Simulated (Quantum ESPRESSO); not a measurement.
**ScB: band-structure run**

The run: band-structure run of ScB (Pm-3m, 2 atoms in the cell). Method and program: Kohn-Sham DFT of a periodic cell, PW91, PseudoDojo 0.5 SR PBE stringent (Quantum ESPRESSO 7.5).

The structure was made by swapping elements on the sites of another compound; it need not be a known phase.

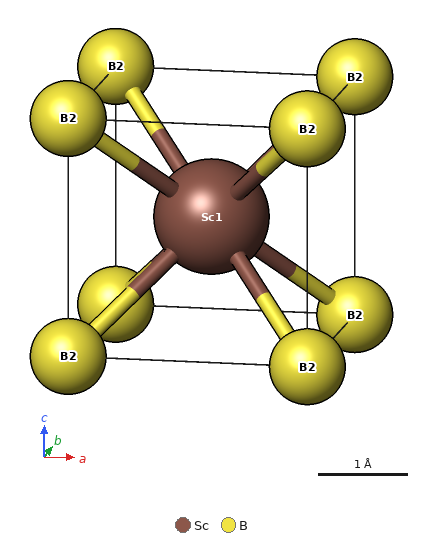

Figure 1. The structure as given in the input (ball-and-stick view of the cell of the calculation, seen slightly off an axis; atoms are numbered from 1 in the order of the input). An atom can appear more than once, as a periodic image.

## Input file
```
&CONTROL
  calculation = 'scf'
  prefix = 'pwscf'
  outdir = './tmp'
  pseudo_dir = './pseudo'
  tprnfor = .true.
  tstress = .true.
  disk_io = 'low'
/
&SYSTEM
  ibrav = 0
  nat = 2
  ntyp = 2
  ecutwfc = 78
  nbnd = 13
  input_dft = 'pw91'
  occupations = 'smearing'
  smearing = 'mv'
  degauss = 0.01469973
/
&ELECTRONS
  conv_thr = 4d-10
  electron_maxstep = 75
  mixing_beta = 0.5
/
ATOMIC_SPECIES
Sc    44.9559 Sc.upf
B     10.8100 B.upf
CELL_PARAMETERS angstrom
   2.7671067500    0.0000000000    0.0000000000
   0.0000000000    2.7671067500    0.0000000000
   0.0000000000    0.0000000000    2.7671067500
ATOMIC_POSITIONS crystal
Sc     0.5000000000    0.5000000000    0.5000000000
B      0.0000000000    0.0000000000    0.0000000000
K_POINTS automatic
10 10 10
```

Launched with:
```bash
OMP_NUM_THREADS=1 pw.x -in pw.in > pw.out
```

## The program's output
```
This program is part of the open-source Quantum ESPRESSO suite
     for quantum simulation of materials; please cite
         "P. Giannozzi et al., J. Phys.:Condens. Matter 21 395502 (2009);
         "P. Giannozzi et al., J. Phys.:Condens. Matter 29 465901 (2017);
         "P. Giannozzi et al., J. Chem. Phys. 152 154105 (2020);
          URL
     in publications or presentations arising from this work. More details at

 %%%%%%%%%%%%%%%%%%%%%%%%%%%%%%%%%%%%%%%%%%%%%%%%%%%%%%%%%%%%%%%%%%%%%%%%%%%%%%
     Error in routine card_kpoints (1):
      end of file while reading automatic k points
 %%%%%%%%%%%%%%%%%%%%%%%%%%%%%%%%%%%%%%%%%%%%%%%%%%%%%%%%%%%%%%%%%%%%%%%%%%%%%%

     stopping ...
```

## Outcome

| quantity | value |
| --- | --- |
| outcome | refused by the program |
| space group (tolerance 0.01 Å) | Pm-3m (221) |
| hardware | 1 thread of Intel Xeon (Sapphire Rapids), 16 GiB of memory available, shared host |

## What went wrong

Some settings of this run were drawn to be unusual or wrong. The program refused the input: “card_kpoints (1): end of file while reading automatic k points”

Timing: the PW91 band structure behind this (2 atoms in its input) lasted 0.02 s of wall time on one thread of Intel Xeon Platinum 8488C (Sapphire Rapids). The machine was shared with other jobs.
